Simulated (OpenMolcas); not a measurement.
# Single-point calculation of PNH4

PNH4, multiplicity 3, SMILES N=[PH3], computed with HF/STO-3G, UHF (OpenMolcas 26.06).

The geometry is that of the parent species in another charge or spin state. The geometry comes from this level: GFN2-xTB.

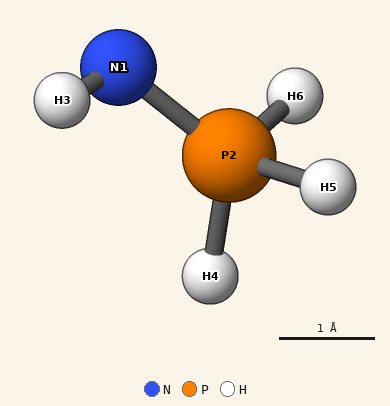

*The input geometry (ball-and-stick view, seen at a tilt; atoms are numbered from 1 in the order of the input).*

### Results in brief

- outcome: converged
- total energy: −392.580894 hartree
- basis functions: 18
- ⟨S²⟩: 2.051
- dipole moment: 0.75 debye
- hardware: 1 thread of Arm Neoverse N1, 24 GiB of memory available, shared host
- wall time: 2.9 s
- peak memory: 0.37 GiB

### Input file
```
&GATEWAY
BasLib
$CurrDir
Coord
6
angstrom
N        0.614450      -0.712610       0.868100
P       -0.156770       0.225050      -0.081540
H        1.035260      -1.519270       0.433750
H       -1.299680      -0.179570      -0.781270
H        0.465280       0.930830      -1.118320
H       -0.658550       1.255570       0.679280
Basis
STO-3G
Group
NoSym
&SEWARD
&SCF
UHF
Spin
3
Scramble
0.25
PrOrbitals
1 1
```

Command:
```bash
export MOLCAS_MEM=1860
pymolcas step1.input > step1.log
```

### The program's output
```
--- Start Module: gateway ---

                                              &GATEWAY

                       available to each process: 1.9 GB of memory, 1 thread

 Basis Set     1 Label: N.STO-3G
 Basis set is read from library:.
 basistype.tbl is not found

 Basis Set     2 Label: P.STO-3G
 Basis set is read from library:.
 basistype.tbl is not found

 Basis Set     3 Label: H.STO-3G
 Basis set is read from library:.
 basistype.tbl is not found

++    Symmetry information:
      ---------------------

                    Character Table for C1

                             E
                    a        1  x, y, xy, Rz, z, xz, Ry, yz, Rx, I
--

++    Basis set information:
      ----------------------

      Basis set label: N.STO-3G.........

      Electronic valence basis set:
      ------------------
      Associated Effective Charge   7.000000 au
      Associated Actual Charge      7.000000 au
      Nuclear Model: Point charge

      Shell  nPrim  nBasis  Cartesian Spherical Contaminant
         s       6       2        X
         p       3       1        X

      Basis set label: P.STO-3G.........

      Electronic valence basis set:
      ------------------
      Associated Effective Charge  15.000000 au
      Associated Actual Charge     15.000000 au
      Nuclear Model: Point charge

      Shell  nPrim  nBasis  Cartesian Spherical Contaminant
         s       9       3        X
         p       6       2        X

      Basis set label: H.STO-3G.........

      Electronic valence basis set:
      ------------------
      Associated Effective Charge   1.000000 au
      Associated Actual Charge      1.000000 au
      Nuclear Model: Point charge

      Shell  nPrim  nBasis  Cartesian Spherical Contaminant
         s       3       1        X
--

++    Molecular structure info:
      -------------------------

                    ************************************************
                    **** Cartesian Coordinates / bohr, angstrom ****
                    ************************************************

     Center  Label                x              y              z                     x              y              z
        1      N1               1.161142      -1.346638       1.640471              0.614450      -0.712610       0.868100
        2      P2              -0.296252       0.425283      -0.154088             -0.156770       0.225050      -0.081540
        3      H3               1.956358      -2.871004       0.819669              1.035260      -1.519270       0.433750
        4      H4              -2.456039      -0.339338      -1.476386             -1.299680      -0.179570      -0.781270
        5      H5               0.879252       1.759014      -2.113319              0.465280       0.930830      -1.118320
        6      H6              -1.244479       2.372683       1.283653             -0.658550       1.255570       0.679280

                    ***************************************
                    *    InterNuclear Distances / bohr    *
                    ***************************************

               1 N1            2 P2            3 H3            4 H4            5 H5            6 H6
    1 N1       0.000000
    2 P2       2.912756        0.000000
    3 H3       1.905198        4.109497        0.000000
    4 H4       4.879903        2.645335        5.581259        0.000000
    5 H5       4.880110        2.645606        5.585664        3.991607        0.000000
    6 H6       4.443837        2.599731        6.160917        4.054720        4.052930        0.000000

                    *******************************************
                    *    InterNuclear Distances / angstrom    *
                    *******************************************

               1 N1            2 P2            3 H3            4 H4            5 H5            6 H6
    1 N1       0.000000
    2 P2       1.541364        0.000000
    3 H3       1.008187        2.174652        0.000000
    4 H4       2.582334        1.399851        2.953475        0.000000
    5 H5       2.582443        1.399994        2.955806        2.112268        0.000000
    6 H6       2.351577        1.375719        3.260217        2.145666        2.144718        0.000000

                    **************************************
                    *    Valence Bond Angles / degree    *
                    **************************************
                          Atom centers                 Phi
                      2 P2       1 N1       3 H3       115.48
                      1 N1       2 P2       4 H4       122.73
                      1 N1       2 P2       5 H5       122.73
                      1 N1       2 P2       6 H6       107.31
                      4 H4       2 P2       5 H5        97.95
                      4 H4       2 P2       6 H6       101.25
                      5 H5       2 P2       6 H6       101.19

           ***************************************************************
           *              Valence Dihedral Angles / degree               *
           ***************************************************************
                    Atom centers                       Phi1     Phi2     Theta
           3 H3       1 N1       2 P2       4 H4        115.48   122.73    63.54
           3 H3       1 N1       2 P2       5 H5        115.48   122.73   -63.94
           3 H3       1 N1       2 P2       6 H6        115.48   107.31   179.85
--

            Nuclear Potential Energy             66.19100952 au

--- Stop Module: gateway /rc=_RC_ALL_IS_WELL_ ---

--- Start Module: seward ---

                                              &SEWARD

                       available to each process: 1.9 GB of memory, 1 thread

               SEWARD will generate:
                  Multipole Moment integrals up to order  2
                  Kinetic Energy integrals
                  Nuclear Attraction integrals (point charge)
                  One-Electron Hamiltonian integrals
                  Velocity integrals
                  Orbital angular momentum around (  0.1268  -0.0970   0.3408 )
                  Velocity quadrupole around (  0.1268  -0.0970   0.3408 )
                  Two-Electron Repulsion integrals

                   Integrals are discarded if absolute value <: 1.00E-14
                   Integral cutoff threshold is set to       <: 1.00E-16

            Nuclear Potential Energy             66.19100952 au

      Basis set specifications :
      Symmetry species         a
      Basis functions           18

--- Stop Module: seward /rc=_RC_ALL_IS_WELL_ ---

--- Start Module: scf ---

                                                &SCF

                       available to each process: 1.9 GB of memory, 1 thread

++    Input section:
      --------------

      Header of the integral files:

      Cartesian coordinates in angstrom:
      -----------------------------------------------------
      No.  Label        X            Y            Z
      -----------------------------------------------------
       1   N1         0.61445000  -0.71261000   0.86810000
       2   P2        -0.15677000   0.22505000  -0.08154000
       3   H3         1.03526000  -1.51927000   0.43375000
       4   H4        -1.29968000  -0.17957000  -0.78127000
       5   H5         0.46528000   0.93083000  -1.11832000
       6   H6        -0.65855000   1.25557000   0.67928000
      -----------------------------------------------------
      Nuclear repulsion energy =   66.19100952
--

++    Orbital specifications:
      -----------------------

      Symmetry species               1
                                     a
      Frozen orbitals                0
      Start temperature = 0.500
      End temperature   = 0.010
      Temperature Factor= 0.460
      Deleted orbitals               0
      Total number of orbitals      18
      Number of basis functions     18
--

      Molecular charge                           0.000

++    Optimization specifications:
      ----------------------------

      SCF Algorithm: Conventional USCF
      D(i)-D(i-1) density differences are used
      Number of density matrices in core                 5
      Maximum number of NDDO SCF iterations            400
      Maximum number of HF SCF iterations              400
      Threshold for SCF energy change             1.00E-09
      Threshold for density matrix                1.00E-04
      Threshold for Fock matrix                   1.50E-04
      Threshold for linear dependence             1.00E-09
      Threshold at which DIIS is turned on        1.50E-01
      Maximum depth in the DIIS procedure                5
      Maximum depth in the BFGS Hessian update          30
      Threshold at which QNR/C2DIIS is turned on  7.50E-02
      Threshold for Norm(delta) (QNR/C2DIIS)      1.00E-03
      All orbitals punched on: UHFORB
--

      Input vectors read from INPORB
      Orbital file label: *Guess orbitals
      Start orbitals are scrambled in order to introduce symmetry breaking

++ Convergence information
                               UHF SCF        iterations: Energy and convergence statistics

Iter     Tot. SCF        One-elec.       Two-elec.     Energy      Max Dij or  Max Fij      DNorm      TNorm      AccCon     Time
         Energy          Energy          Energy        Change      Delta Norm                                                in Sec.
   1  -388.624646160  -673.017444928   218.201789252   0.00E+00    1.52E-01*   1.54E+01*    9.09E+00   7.46E+01   None         0.
   2  -390.328741425  -673.295182544   216.775431603  -1.70E+00*   3.56E-01*   3.58E-01*    5.74E+00   7.44E+01   EDIIS        0.
   3  -392.139390861  -675.529057864   217.198657487  -1.81E+00*   1.27E-01*   7.05E-02*    4.87E+00   7.44E+01   EDIIS        0.
   4  -392.448614532  -675.339022561   216.699398513  -3.09E-01*   9.53E-02*   3.57E-02*    2.09E+00   7.44E+01   EDIIS        0.
   5  -392.567684391  -675.627895573   216.869201666  -1.19E-01*   7.54E-02*   2.46E-02*    1.63E+00   7.44E+01   EDIIS        0.
   6  -392.575346008  -675.529799504   216.763443980  -7.66E-03*   5.05E-02*   1.07E-02*    4.19E-01   7.44E+01   EDIIS        0.

       Fermi aufbau procedure completed!
      nOcc(alpha)=   14
      nOcc(beta) =   12

   7  -392.577444543  -675.548597468   216.780143409  -2.10E-03*   2.70E-02*   2.00E-02*    2.69E-01   7.44E+01   c2DIIS       0.
   8  -392.579271609  -675.549045417   216.778764292  -1.83E-03*   3.39E-02*   5.34E-03*    1.32E-01   7.44E+01   QNRc2DIIS    0.
   9  -392.579543026  -675.551925934   216.781373392  -2.71E-04*   2.32E-01*   4.95E-03*    1.12E-01   7.44E+01   QNRc2DIIS    0.
  10  -392.580499075  -675.535788465   216.764279874  -9.56E-04*   5.91E-02*   2.43E-03*    7.76E-01   7.44E+01   QNRc2DIIS    0.
  11  -392.580618321  -675.535548615   216.763920779  -1.19E-04*   8.23E-02*   1.70E-03*    2.01E-01   7.44E+01   QNRc2DIIS    0.
  12  -392.580747290  -675.536429046   216.764672241  -1.29E-04*   2.15E-02*   1.55E-03*    2.84E-01   7.44E+01   QNRc2DIIS    0.
  13  -392.580780352  -675.539041465   216.767251598  -3.31E-05*   5.31E-02*   1.48E-03*    7.54E-02   7.44E+01   QNRc2DIIS    0.
  14  -392.580849194  -675.547753703   216.775894994  -6.88E-05*   2.77E-02*   1.13E-03*    1.70E-01   7.44E+01   QNRc2DIIS    0.
  15  -392.580865150  -675.547357853   216.775483188  -1.60E-05*   3.36E-02*   9.29E-04*    8.71E-02   7.44E+01   QNRc2DIIS    0.
  16  -392.580888924  -675.546150463   216.774252024  -2.38E-05*   1.72E-02*   4.04E-04*    8.10E-02   7.44E+01   QNRc2DIIS    0.
  17  -392.580892900  -675.543638919   216.771736502  -3.98E-06*   4.42E-03*   3.03E-04*    5.10E-02   7.44E+01   QNRc2DIIS    0.
  18  -392.580894069  -675.543531623   216.771628038  -1.17E-06*   1.96E-03*   1.29E-04     9.03E-03   7.44E+01   QNRc2DIIS    0.
  19  -392.580894375  -675.543734030   216.771830140  -3.06E-07*   7.98E-04    4.99E-05     4.84E-03   7.44E+01   QNRc2DIIS    0.
  20  -392.580894430  -675.543804596   216.771900650  -5.54E-08*   3.42E-04    2.40E-05     2.42E-03   7.44E+01   QNRc2DIIS    0.
  21  -392.580894438  -675.543715403   216.771811448  -8.16E-09*   1.20E-04    5.64E-06     1.29E-03   7.44E+01   QNRc2DIIS    0.
  22  -392.580894439  -675.543701623   216.771797668  -9.76E-10    3.17E-05    2.64E-06     4.42E-04   7.44E+01   QNRc2DIIS    0.

       Convergence after  22 Iterations
--

 *****************************************************************************************************************************
 *                                             SCF/KS-DFT Program, Final results                                             *
 *                                                       Final Results                                                       *
 *****************************************************************************************************************************

::    Total SCF energy                               -392.5808944393
      One-electron energy                            -675.5437016228
      Two-electron energy                             216.7717976675
      Nuclear repulsion energy                         66.1910095160
      Kinetic energy (interpolated)                   389.1885809448
      Virial theorem                                    1.0087163747
      Total spin, S(S+1)                                2.0513116160
      Total spin, S                                     1.0170074542
      Max non-diagonal density matrix element           0.0000118308
      Max non-diagonal Fock matrix element              0.0000026161

      All orbitals with orbital energies smaller than  E(LUMO)+0.5 are printed

++    Molecular orbitals:
      -------------------

      Title: UHF orbitals (alpha)

      Molecular orbitals for symmetry species 1: a

          Orbital            1         2         3         4         5         6         7         8         9        10
          Energy          -79.0281  -15.2360   -7.3353   -5.1631   -5.1558   -5.1523   -1.1611   -0.8168   -0.5998   -0.5460
          Occ. No.          1.0000    1.0000    1.0000    1.0000    1.0000    1.0000    1.0000    1.0000    1.0000    1.0000

          Orbital           11        12        13        14        15        16        17        18
          Energy           -0.5345   -0.3986   -0.3938    0.0655    0.4592    0.4980    0.5890    0.7560
          Occ. No.          1.0000    1.0000    1.0000    1.0000    0.0000    0.0000    0.0000    0.0000

--

      All orbitals with orbital energies smaller than  E(LUMO)+0.5 are printed

++    Molecular orbitals:
      -------------------

      Title: UHF orbitals (beta)

      Molecular orbitals for symmetry species 1: a

          Orbital            1         2         3         4         5         6         7         8         9        10
          Energy          -79.0236  -15.1957   -7.3269   -5.1598   -5.1572   -5.1426   -1.0046   -0.7752   -0.5413   -0.4716
          Occ. No.          1.0000    1.0000    1.0000    1.0000    1.0000    1.0000    1.0000    1.0000    1.0000    1.0000

          Orbital           11        12        13        14        15        16        17
          Energy           -0.4449   -0.3006    0.2854    0.5062    0.5767    0.5987    0.6735
          Occ. No.          1.0000    1.0000    0.0000    0.0000    0.0000    0.0000    0.0000

--

++    Molecular charges:
      ------------------

      Mulliken charges per centre and basis function type
      ---------------------------------------------------

                            N1                      P2                      H3                      H4                      H5                      H6
                     alpha        beta       alpha        beta       alpha        beta       alpha        beta       alpha        beta       alpha        beta
      1s           1.9079      1.8099      2.8347      2.6703      0.3811      0.4752      0.7317      0.4121      0.7339      0.4106      0.5387      0.5571
      2px          0.8703      0.1581      1.4083      1.5207      0.0000      0.0000      0.0000      0.0000      0.0000      0.0000      0.0000      0.0000
      2pz          0.9268      0.7232      1.4249      1.4519      0.0000      0.0000      0.0000      0.0000      0.0000      0.0000      0.0000      0.0000
      2py          0.7047      0.3637      1.5368      1.4471      0.0000      0.0000      0.0000      0.0000      0.0000      0.0000      0.0000      0.0000
      Total        4.4097      3.0549      7.2048      7.0900      0.3811      0.4752      0.7317      0.4121      0.7339      0.4106      0.5387      0.5571
      Total              7.4646                 14.2948                  0.8563                  1.1438                  1.1446                  1.0958

      Charge           -0.4646                  0.7052                  0.1437                 -0.1438                 -0.1446                 -0.0958

      Total electronic charge=   26.000000

      Total            charge=   -0.000000
--

++    Molecular orbitals:
      -------------------

      Title: Natural orbitals

      Molecular orbitals for symmetry species 1: a

          Orbital            1         2         3         4         5         6         7         8         9        10
          Energy          -79.0259  -15.2132   -7.3310   -5.1534   -5.1572   -5.1546   -0.7473   -0.4916   -0.6647   -0.7697
          Occ. No.          2.0000    2.0000    2.0000    2.0000    2.0000    2.0000    2.0000    2.0000    1.9981    1.9976

          Orbital           11        12        13        14        15        16        17        18
          Energy           -0.6191   -0.4801   -0.0541    0.3197    0.5108    0.6357    0.7279    0.5424
          Occ. No.          1.9911    1.9874    1.0000    1.0000    0.0126    0.0089    0.0024    0.0019

--

++    Molecular properties:
      ---------------------

      Charge (e):
                      =   -0.0000
      Dipole Moment (debye):
      Origin of the operator (angstrom)=    0.0671   -0.0514    0.1803
                   X= -3.7439E-01               Y=  4.1392E-01               Z= -4.9908E-01           Total=  7.4872E-01
      Quadrupole Moment (debye*angstrom):
      Origin of the operator (angstrom)=    0.0671   -0.0514    0.1803
                  XX= -1.9021E+01              XY= -7.0072E-01              XZ= -1.5337E+00              YY= -1.7618E+01
                  YZ=  1.4236E+00              ZZ= -2.2543E+01
      In traceless form (debye*angstrom)
                  XX=  1.0599E+00              XY= -1.0511E+00              XZ= -2.3005E+00              YY=  3.1638E+00
                  YZ=  2.1354E+00              ZZ= -4.2238E+00
--

--- Stop Module: scf /rc=_RC_ALL_IS_WELL_ ---
--- Module scf spent 1 second ---

.##################.
.# Happy landing! #.
.##################.

    Timing: Wall=2.56 User=2.05 System=0.50
```

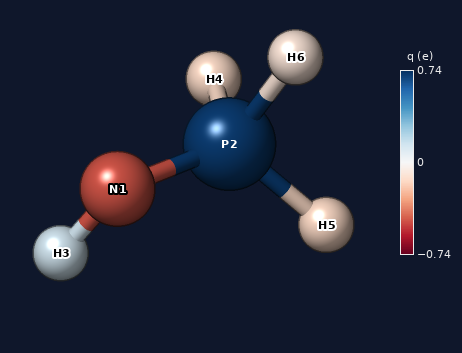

*Mulliken charges, as the colour of each atom (ball-and-stick view, seen at a tilt; atoms are numbered from 1 in the order of the input).*

By element: N −0.46, P +0.71 and H −0.14 to +0.14 e.
